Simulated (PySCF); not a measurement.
## Electronic structure of C₆H₇BS (SMILES B1\C=C/C=C\C=C/S1) in real space

```xyz
15

B     1.2978    1.4085   -0.5196
C     1.6109    0.2578    0.4733
C     1.1265   -0.9837    0.4474
C     0.1221   -1.4789   -0.4995
C    -1.1272   -1.0368   -0.5671
C    -1.6908   -0.0087    0.3150
C    -1.3994    1.2813    0.3190
S    -0.2899    2.1065   -0.8093
H     2.1664    1.9253   -1.1133
H     2.3914    0.4625    1.2012
H     1.5160   -1.7421    1.1203
H     0.4412   -2.3018   -1.1292
H    -1.8343   -1.4899   -1.2520
H    -2.4421   -0.3685    1.0110
H    -1.8932    1.9763    0.9808
```

Geometry: GFN2-xTB.

Theory: PySCF, PBE0/pcSseg-1, SCF density, gas phase, non-relativistic.

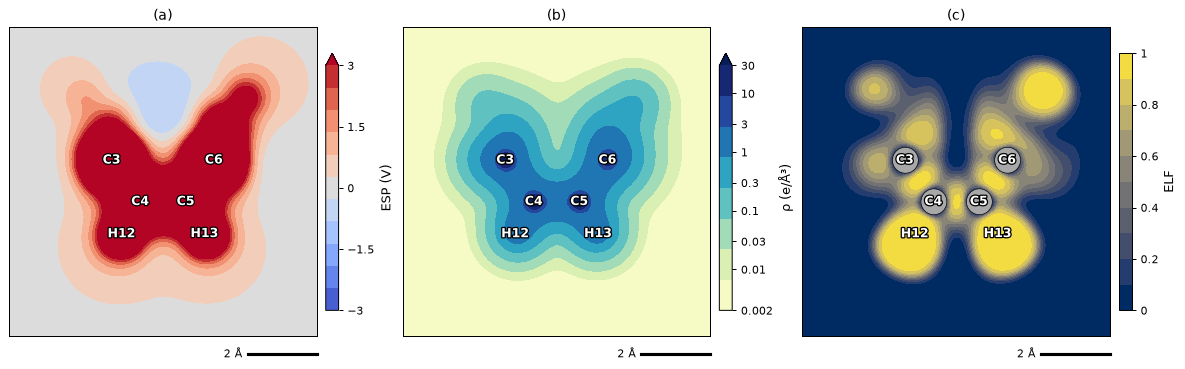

Figure 1. (a) molecular electrostatic potential; (b) electron density; (c) ELF on the plane of atoms C3, C4 and H12. Grey discs cover the atomic cores in the ELF map.

**What do the fields say about this system?**

The section cuts through C and H sites. C–C (1.33 Å): ρ is about 2.3 e/Å³ halfway; the ELF peaks at about 0.95 between the atoms; a short, multiple covalent bond. C–H (1.08 Å): the density is about 2 e/Å³ at the midpoint; the ELF climbs to about 1 towards the hydrogen, as it does in any bond to H: a covalent bond by its length. C–C (1.47 Å): the density is about 1.8 e/Å³ at the midpoint; the ELF peaks at about 0.95 between the atoms (a covalent bond). In this plane, outside the dense part of the molecule, the potential is most negative (−0.8 V) near C2, which lies off the plane.

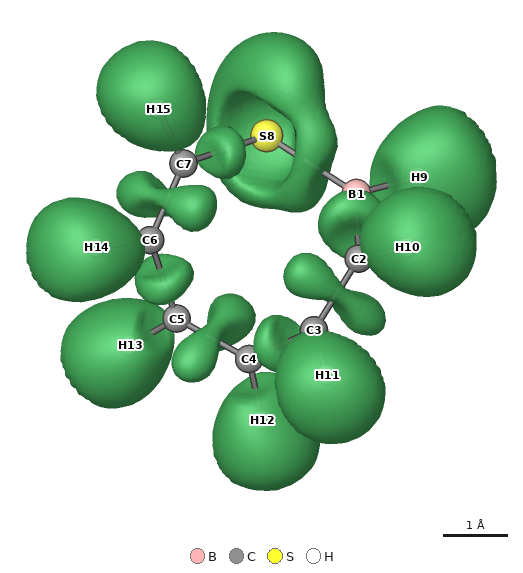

Figure 2. Isosurface of the ELF at 0.8 (green), seen across its widest extent. Core shells and regions of very low density are left out.

**Where are the electrons localised?**

The surface consists of one region between bonded B–C atoms (shared pairs), five regions between bonded C–C atoms (shared pairs), one region between bonded C–S atoms (shared pairs), seven regions around hydrogen nuclei and one region on S in which the atom's valence shell and bonds are merged. Profiles from the grid: C–C (1.32 Å): the ELF peaks at about 0.95 between the atoms: a short, multiple covalent bond. C–B (1.55 Å): the ELF peaks at about 1 between the atoms, as expected for a shared electron pair.

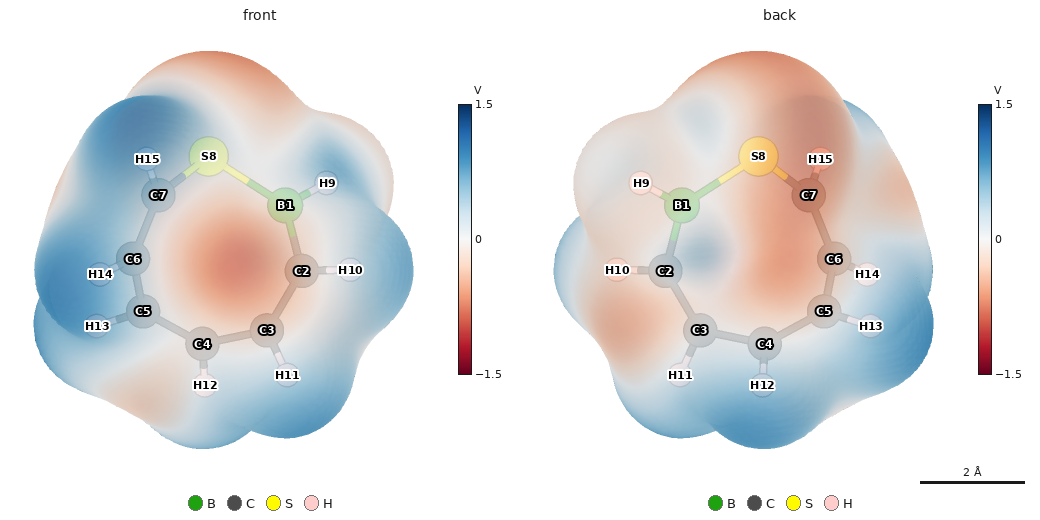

Figure 3. The molecular electrostatic potential painted on the density surface at 0.002 e/bohr³, seen from the front and from behind; red is negative and blue positive.

**Which sites attract a positive test charge, and which a negative one?**

A positive charge is drawn to the negative regions and a negative charge to the positive ones. The most negative region (about −0.8 V, or −18 kcal/mol for a unit charge) lies over the π face of C2, C3, C6 and C7, the most positive (about +1.0 V, or +23 kcal/mol for a unit charge) over H14 and H15.

**What dipole moment does the calculation give?**

Its dipole moment is 1.93 D.

Time and hardware: the PBE0/pcSseg-1 NMR shielding run behind this (15 atoms in its input) needed 98 s on one thread of Intel Xeon at 2.5 GHz, with a peak memory of 0.81 GiB. The host was shared, so the time is rough.
